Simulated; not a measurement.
# TiC/GaN/TiC, plane by plane

A film of GaN between TiC on both sides, with empty space beyond the electrodes. The picture shows the structure after relaxing the atoms with PBE.

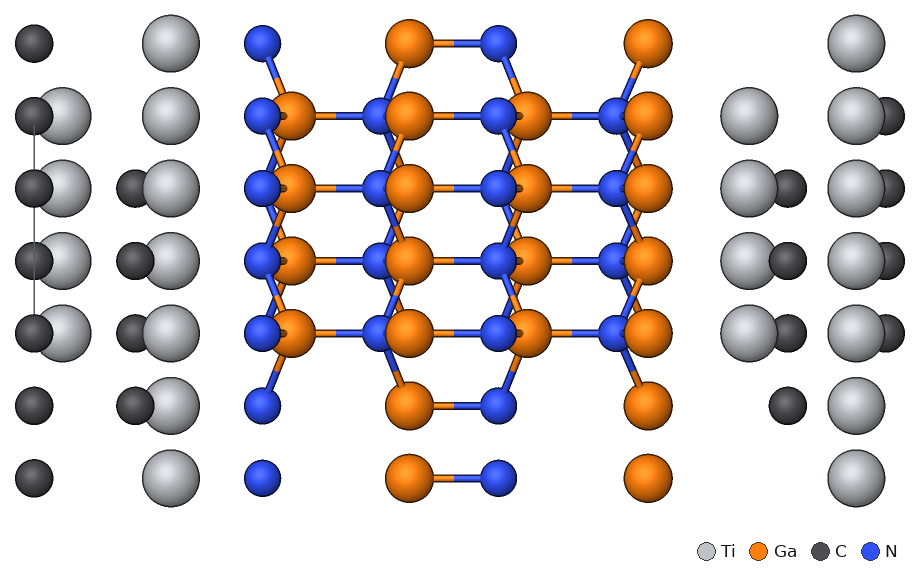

GaN has the wurtzite structure here. Left to right the picture shows four planes of TiC, eight planes that each hold Ga or N, and four planes of TiC. From its first to its last plane the GaN film measures 8.57 Å. Next to it the electrodes' nearest planes stand 2.04 Å away on the left and 2.25 Å on the right. To share one net in the plane, the materials are stretched (+) or compressed (−) along the interface: TiC by +5.2 %.

| plane | atoms | distance to the next (Å) |
| --- | --- | --- |
| 1 | 1 C | 0.63 |
| 2 | 1 Ti | 1.62 |
| 3 | 1 C | 0.79 |
| 4 | 1 Ti | 2.04 |
| 5 | 1 N | 0.64 |
| 6 | 1 Ga | 1.98 |
| 7 | 1 N | 0.64 |
| 8 | 1 Ga | 1.98 |
| 9 | 1 N | 0.64 |
| 10 | 1 Ga | 1.98 |
| 11 | 1 N | 0.70 |
| 12 | 1 Ga | 2.25 |
| 13 | 1 Ti | 0.86 |
| 14 | 1 C | 1.52 |
| 15 | 1 Ti | 0.65 |
| 16 | 1 C |  |

Cost of the run (relaxation of atoms, PBE, TiGaCN, 16 atoms, k-mesh 8×8×1, cutoff 420 eV): 54 s of wall time on 4 threads of Arm Neoverse V1, shared host.
